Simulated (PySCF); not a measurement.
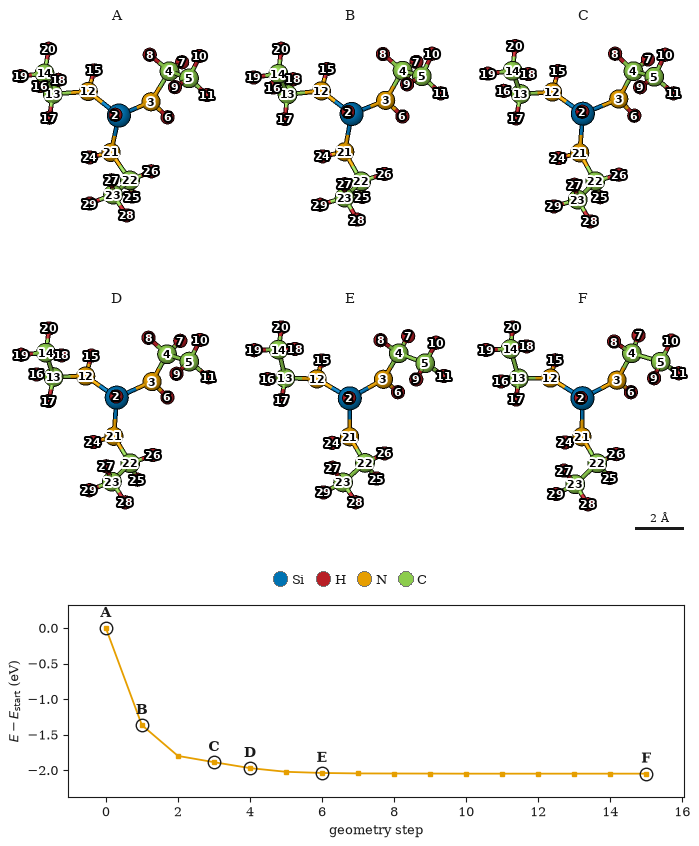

Frames of a relaxation of C6H19N3Si, marked on the history of the run. Style: ball-and-stick. Shown face on.

The start comes from GFN2-xTB. Its atoms were then displaced at random by about 0.03 Å.

Computed with PySCF 2.14.0, density-fitted response routines, PBE0-D3(BJ)/def2-SVP geometry optimisation, gas phase. 

**What happens along the run?**

After 15 geometry steps the energy has fallen by 2.047 eV. The atom that moves furthest after the best rigid fit is an H atom (0.73 Å). Largest moves by element: H 0.73 Å, C 0.36 Å, N 0.23 Å, Si 0.12 Å. Some distances before and after: C–N 1.582 → 1.443 Å, N–Si 1.617 → 1.726 Å, C–N 1.527 → 1.443 Å, C–H 1.030 → 1.104 Å. Bond angles that change, for instance: H–C–H 116.0° → 105.1°, H–C–H 98.0° → 108.4°, H–Si–N 118.8° → 109.2°. Among other motions, groups turn about N–Si by about 25°, N–Si by about 20°. The run took 3.8 min on 2 threads of Intel(R) Xeon(R) 6975P-C (shared host). From step 0 to 1: an H atom moves most (0.23 Å), energy −1.365 eV. From step 1 to 3: an H atom moves most (0.24 Å), energy −0.521 eV. From step 3 to 4: an H atom moves most (0.18 Å), energy −0.084 eV. From step 4 to 6: an H atom moves most (0.39 Å), energy −0.068 eV. From step 6 to 15: an H atom moves most (0.21 Å), energy −0.010 eV.

| step | E − E(0), eV |
| --- | --- |
| 0 | 0.0000 |
| 1 | -1.3650 |
| 2 | -1.7976 |
| 3 | -1.8858 |
| 4 | -1.9693 |
| 5 | -2.0214 |
| 6 | -2.0376 |
| 7 | -2.0440 |
| 8 | -2.0452 |
| 9 | -2.0462 |
| 10 | -2.0474 |
| 11 | -2.0476 |
| 12 | -2.0475 |
| 13 | -2.0474 |
| 14 | -2.0473 |
| 15 | -2.0473 |
